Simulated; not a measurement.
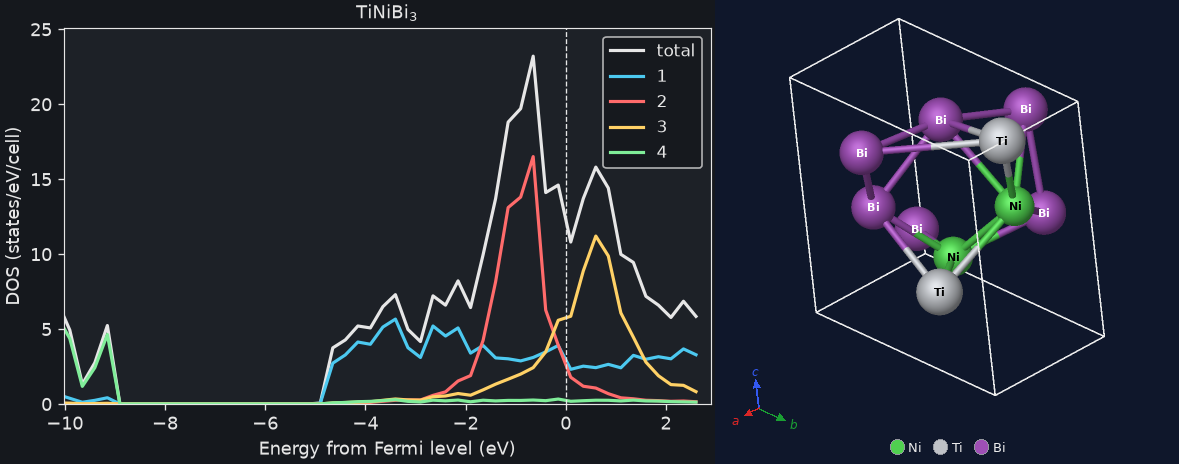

Density of states, beside the structure. Energies are counted from the Fermi level. The partial curves are projected on Löwdin-orthogonalised atomic shells.

System: TiNiBi3 (amorphous cell), 10 atoms in the cell; a = 7.49 Å, b = 5.76 Å, c = 7.21 Å, α = 105.59°, β = 75.39°, γ = 85.90°.

DFT with PBE, PAW plane waves, no spin polarisation, 3×4×3 k mesh, 420 eV cutoff.

Question: Assign each number in the legend. The candidates: Bi 6p, Bi 6s, Ni 3d, Ti 3d.

Answer: 1 is Bi 6p; 2 is Ni 3d; 3 is Ti 3d; 4 is Bi 6s.

Question: What is the density of states at the Fermi level?

Answer: It is a metal. The density of states at the Fermi level is about 13 per eV and cell (mean within 0.25 eV), or 1.3 per atom.

The run has no spin polarisation, so a magnetic state may lie lower. The atoms aren't at rest in this cell (largest force 1.9 eV/Å), so the relaxed material can differ. Spin-orbit coupling is left out, which matters for Bi.

The run behind this (10 atoms in its input) took 72 s (wall time) on 2 threads (processor not recorded). The program was a development build.
